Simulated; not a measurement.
# C5CrO5: relaxing the atoms

Aim: for C5CrO5, 2 runs in a chain (relaxing the atoms).

Program: an electronic-structure code. Level of theory: DFT unrestricted B3LYP, Gaussian basis def2-TZVPD, and further levels as typed in the inputs. These are calculated values, not measurements.

## (1) The structure to begin with

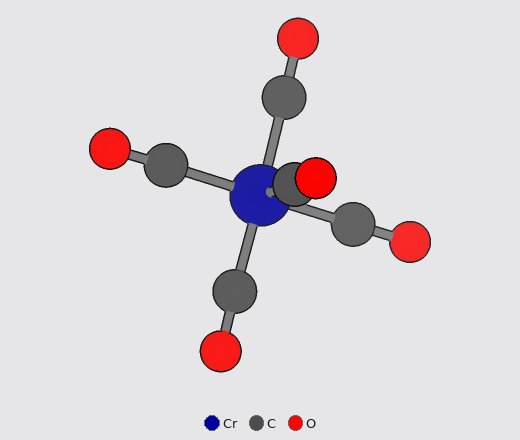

The starting structure, seen from a chosen angle (chromium blue, carbon dark grey, oxygen red).

Coordinates:

```xyz
11

Cr    0.0169   -0.0047    0.0003
C     0.0041   -0.0079    1.9000
O     0.0000   -0.0175    3.0702
C     1.9060   -0.0063   -0.0017
O     3.0651   -0.0026   -0.0024
C    -1.9145    0.0055    0.0012
O    -3.0573   -0.0153    0.0165
C     0.0015    1.8961    0.0203
O    -0.0005    3.0455   -0.0041
C    -0.0229   -1.8895   -0.0042
O    -0.0074   -3.0493   -0.0165
```

## (2) Relaxing the atoms: C5CrO5, charge -1

input.yaml

```yaml
relax:
  f_tol: 0.005
  max_steps: 200
crystal:
  periodic: [false, false, false]
  atoms:
    - { symbol: Cr, position_ang: [0.016905, -0.004659, 0.000328] }
    - { symbol: C, position_ang: [0.004075, -0.007889, 1.900021] }
    - { symbol: O, position_ang: [-9.0e-06, -0.017547, 3.070177] }
    - { symbol: C, position_ang: [1.906005, -0.006254, -0.001715] }
    - { symbol: O, position_ang: [3.065053, -0.002614, -0.002427] }
    - { symbol: C, position_ang: [-1.914532, 0.005546, 0.001239] }
    - { symbol: O, position_ang: [-3.057255, -0.015265, 0.016507] }
    - { symbol: C, position_ang: [0.001543, 1.896129, 0.020291] }
    - { symbol: O, position_ang: [-0.000454, 3.045493, -0.004052] }
    - { symbol: C, position_ang: [-0.022883, -1.889506, -0.004165] }
    - { symbol: O, position_ang: [-0.007426, -3.049275, -0.016511] }
magnetization:
  spin_polarized: true
  initial_magnetization: 1
total_charge: -1
basis:
  gaussian: { orbitals: def2-TZVPD }
hamiltonian:
  xc: { name: B3LYP }
```

Command:

```
> dft run input.yaml --threads 4 --pin off --max-ram 10240MiB --backend cpu --events-out ev --progress --plain --runs-dir out
```

Output, cut to the lines that bear on the results:

```text
Warning: RAYON_NUM_THREADS=4 ignored (pool sized by the plan → 4); use --threads N
[...]
Functional definition: B3LYP
[...]
2277 factors; their error is unknown
[...]
mean field -43851.78808098 eV, -1611.5234881664 hartree, gradient 2.0e-5 eV, S^2 0.755213; 2 other end points of the search recorded, 0 dependent functions left out
[...]
reference -43851.78848030 eV, -1611.5235028414 hartree; 48, 47 occupied and 385, 386 virtual orbitals, 2277 factors
relax step   1: F+E_penalty+E_count = -43851.78808098 eV  Δ(F+E_penalty+E_count) = +0.000e0 eV  max|allowed force component| = 4.149e0 eV/Å  Δτ_max = 0.0000 Å  (98 SCF iters, accepted)
[...]
relax step   6: F+E_penalty+E_count = -43852.11005449 eV  Δ(F+E_penalty+E_count) = -2.172e-4 eV  max|allowed force component| = 9.852e-3 eV/Å  Δτ_max = 0.0072 Å  (62 SCF iters, accepted)
[...]
relax step   7: F+E_penalty+E_count = -43852.11006345 eV  Δ(F+E_penalty+E_count) = -8.953e-6 eV  max|allowed force component| = 4.173e-3 eV/Å  Δτ_max = 0.0013 Å  (53 SCF iters, accepted)
2277 factors; their error is unknown
[...]
mean field -43852.11006345 eV, -1611.5353208039 hartree, gradient 1.9e-5 eV, S^2 0.756329; 3 other end points of the search recorded, 0 dependent functions left out
[...]
reference -43852.11046539 eV, -1611.5353355750 hartree; 48, 47 occupied and 385, 386 virtual orbitals, 2277 factors
Total energy: -43852.11046539 eV, -1611.5353355750 hartree
Atom 0 at    -0.001787    -0.003080     0.223737 Å, force    -0.002953     0.000958     0.004173 eV/Å
Atom 1 at     0.002624    -0.009889     2.054501 Å, force     0.000766     0.000136    -0.001505 eV/Å
Atom 2 at     0.005825    -0.014211     3.217812 Å, force    -0.000653    -0.000050    -0.000246 eV/Å
Atom 3 at     1.876981    -0.004467     0.000131 Å, force     0.000621    -0.000588    -0.001270 eV/Å
Atom 4 at     3.027391    -0.005714    -0.136531 Å, force    -0.000527     0.000519     0.000636 eV/Å
Atom 5 at    -1.881809    -0.000842     0.008166 Å, force     0.004118    -0.000452    -0.001918 eV/Å
Atom 6 at    -3.032698     0.000134    -0.124066 Å, force    -0.001535     0.000480     0.001262 eV/Å
Atom 7 at     0.000174     1.876913     0.009020 Å, force     0.001059    -0.001730    -0.001444 eV/Å
Atom 8 at     0.002071     3.027873    -0.122834 Å, force    -0.000922     0.000492     0.000979 eV/Å
Atom 9 at    -0.003586    -1.881301    -0.004885 Å, force     0.000642     0.000091    -0.001895 eV/Å
Atom 10 at    -0.004165    -3.031257    -0.145358 Å, force    -0.000616     0.000145     0.001229 eV/Å
Dipole moment:    -0.000836     0.000718    -0.134531 e Å
```

It took 7.3 min on 4 threads of Arm Neoverse V2, shared host; peak memory 3.4 GiB.

Step by step:

| step | E - E(step 1) (eV) | largest force component (eV/Å) |
| --- | --- | --- |
| 1 | 0.0000 | 4.1490 |
| 2 | -0.2935 | 0.5975 |
| 3 | -0.3142 | 0.2668 |
| 4 | -0.3150 | 0.5727 |
| 5 | -0.3218 | 0.0536 |
| 6 | -0.3220 | 0.0099 |
| 7 | -0.3220 | 0.0042 |

Step 1 is the start.

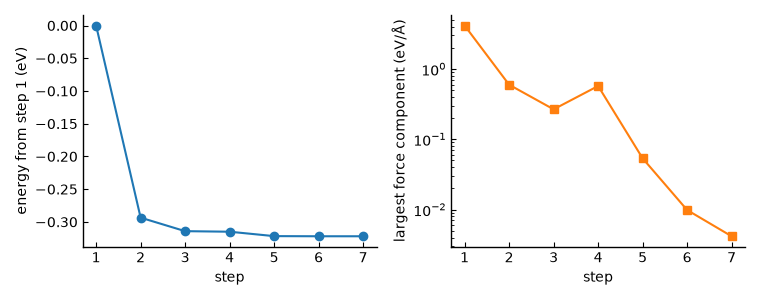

Energy and largest force along the relaxation.

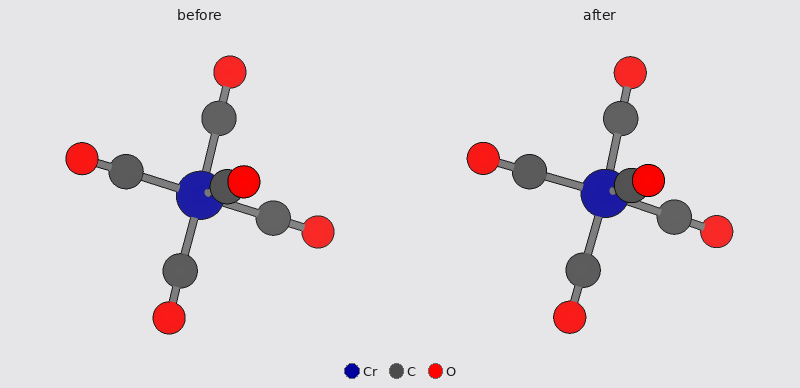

Before and after, at one scale.

Before: Bond lengths: Cr1–C2 1.900 Å, C2–O3 1.170 Å, Cr1–C4 1.889 Å, C4–O5 1.159 Å, Cr1–C6 1.931 Å, C6–O7 1.143 Å, Cr1–C8 1.901 Å, C8–O9 1.150 Å, Cr1–C10 1.885 Å, C10–O11 1.160 Å. Angles (14 of 15 angles, heavy atoms first): Cr1–C2–O3 179.6°, C2–Cr1–C4 90.4°, C2–Cr1–C6 89.6°, C2–Cr1–C8 89.5°, C2–Cr1–C10 90.0°, C4–Cr1–C6 179.7°, C4–Cr1–C8 90.5°, C4–Cr1–C10 91.2°, C6–Cr1–C8 89.2°, C6–Cr1–C10 89.1°, C8–Cr1–C10 178.3°, Cr1–C4–O5 179.8°, Cr1–C6–O7 178.5°, Cr1–C8–O9 178.1°.

After: Bond lengths: Cr1–C2 1.831 Å, C2–O3 1.163 Å, Cr1–C4 1.892 Å, C4–O5 1.158 Å, Cr1–C6 1.892 Å, C6–O7 1.158 Å, Cr1–C8 1.892 Å, C8–O9 1.158 Å, Cr1–C10 1.892 Å, C10–O11 1.159 Å. Angles (14 of 15 angles, heavy atoms first): Cr1–C2–O3 180.0°, C2–Cr1–C4 96.6°, C2–Cr1–C6 96.7°, C2–Cr1–C8 96.7°, C2–Cr1–C10 96.7°, C4–Cr1–C6 166.7°, C4–Cr1–C8 89.2°, C4–Cr1–C10 89.2°, C6–Cr1–C8 89.3°, C6–Cr1–C10 89.2°, C8–Cr1–C10 166.5°, Cr1–C4–O5 180.0°, Cr1–C6–O7 180.0°, Cr1–C8–O9 180.0°.

## (3) Relaxing the atoms: unrestricted PBE0, Gaussian basis def2-TZVPD

Edit input.yaml of step 2 so:

```diff
@@ -24,2 +24,2 @@
 hamiltonian:
-  xc: { name: B3LYP }
+  xc: pbe0
```

Command:

```
> dft run input.yaml --threads 4 --pin off --max-ram 10240MiB --backend cpu --events-out ev --progress --plain --runs-dir out
```

Output, cut to the lines that bear on the results:

```text
Warning: RAYON_NUM_THREADS=4 ignored (pool sized by the plan → 4); use --threads N
[...]
Functional definition: PBE0
[...]
2286 factors; their error is unknown
[...]
mean field -43828.02171290 eV, -1610.6500902488 hartree, gradient 2.5e-5 eV, S^2 0.757682; 2 other end points of the search recorded, 0 dependent functions left out
[...]
reference -43828.02178589 eV, -1610.6500929311 hartree; 48, 47 occupied and 385, 386 virtual orbitals, 2286 factors
relax step   1: F+E_penalty+E_count = -43828.02171290 eV  Δ(F+E_penalty+E_count) = +0.000e0 eV  max|allowed force component| = 4.450e0 eV/Å  Δτ_max = 0.0000 Å  (95 SCF iters, accepted)
[...]
relax step   4: F+E_penalty+E_count = -43828.37843535 eV  Δ(F+E_penalty+E_count) = -5.435e-3 eV  max|allowed force component| = 6.211e-2 eV/Å  Δτ_max = 0.0137 Å  (55 SCF iters, accepted)
[...]
Atom 1 at     0.002633    -0.009673     2.000784 Å, force    -0.000122     0.000468    -0.004457 eV/Å
Atom 2 at     0.005196    -0.013431     3.161707 Å, force     0.000038    -0.000575     0.001306 eV/Å
Atom 3 at     1.858116    -0.004656    -0.003497 Å, force     0.001500    -0.000357     0.000204 eV/Å
Atom 4 at     3.009019    -0.005900    -0.109540 Å, force    -0.000715     0.000497     0.000210 eV/Å
Atom 5 at    -1.861694    -0.000573     0.004649 Å, force    -0.001588     0.000698    -0.000143 eV/Å
Atom 6 at    -3.013042     0.001418    -0.096472 Å, force     0.000963    -0.000611     0.000462 eV/Å
Atom 7 at    -0.000206     1.857893     0.013504 Å, force    -0.000692     0.000708    -0.000317 eV/Å
Atom 8 at     0.000189     3.009776    -0.080886 Å, force     0.000605    -0.000072     0.000095 eV/Å
Atom 9 at    -0.003391    -1.863122    -0.000504 Å, force    -0.000205    -0.002335     0.000361 eV/Å
Atom 10 at    -0.004432    -3.014277    -0.103586 Å, force    -0.000151     0.002000     0.000061 eV/Å
Dipole moment:    -0.000248     0.000418    -0.125556 e Å
```

It took 5 min on 4 threads of Arm Neoverse V2, shared host; peak memory 3.1 GiB.

Relaxation path:

```csv
step,E - E(step 1) (eV),largest force component (eV/Å)
1,0.0000,4.4500
2,-0.3158,0.8221
3,-0.3513,0.3759
4,-0.3567,0.0621
5,-0.3568,0.0045
```

Step 1 is the start.

Before: Bond lengths: Cr1–C2 1.900 Å, C2–O3 1.170 Å, Cr1–C4 1.889 Å, C4–O5 1.159 Å, Cr1–C6 1.931 Å, C6–O7 1.143 Å, Cr1–C8 1.901 Å, C8–O9 1.150 Å, Cr1–C10 1.885 Å, C10–O11 1.160 Å. Angles (14 of 15 angles, heavy atoms first): Cr1–C2–O3 179.6°, C2–Cr1–C4 90.4°, C2–Cr1–C6 89.6°, C2–Cr1–C8 89.5°, C2–Cr1–C10 90.0°, C4–Cr1–C6 179.7°, C4–Cr1–C8 90.5°, C4–Cr1–C10 91.2°, C6–Cr1–C8 89.2°, C6–Cr1–C10 89.1°, C8–Cr1–C10 178.3°, Cr1–C4–O5 179.8°, Cr1–C6–O7 178.5°, Cr1–C8–O9 178.1°.

After: Bond lengths: Cr1–C2 1.807 Å, C2–O3 1.161 Å, Cr1–C4 1.870 Å, C4–O5 1.156 Å, Cr1–C6 1.870 Å, C6–O7 1.156 Å, Cr1–C8 1.870 Å, C8–O9 1.156 Å, Cr1–C10 1.870 Å, C10–O11 1.156 Å. Angles (14 of 15 angles, heavy atoms first): Cr1–C2–O3 180.0°, C2–Cr1–C4 95.9°, C2–Cr1–C6 95.9°, C2–Cr1–C8 95.7°, C2–Cr1–C10 95.8°, C4–Cr1–C6 168.2°, C4–Cr1–C8 89.4°, C4–Cr1–C10 89.4°, C6–Cr1–C8 89.4°, C6–Cr1–C10 89.4°, C8–Cr1–C10 168.5°, Cr1–C4–O5 179.2°, Cr1–C6–O7 179.2°, Cr1–C8–O9 179.2°.

## (4) Summary of results

```
step                                          level  energy (eV)  charge  2S+1 typed  ⟨S²⟩  dipole (D)     time
   2  unrestricted B3LYP, Gaussian basis def2-TZVPD   -43852.110      -1           2  0.76         n/a  7.3 min
   3   unrestricted PBE0, Gaussian basis def2-TZVPD   -43828.379      -1           2  0.76         n/a    5 min
```

Totals of different systems or levels have different zeros; only balanced differences at one level mean anything.

**Reading.** The rows set the runs side by side; convergence of the settings was not tested in this session.
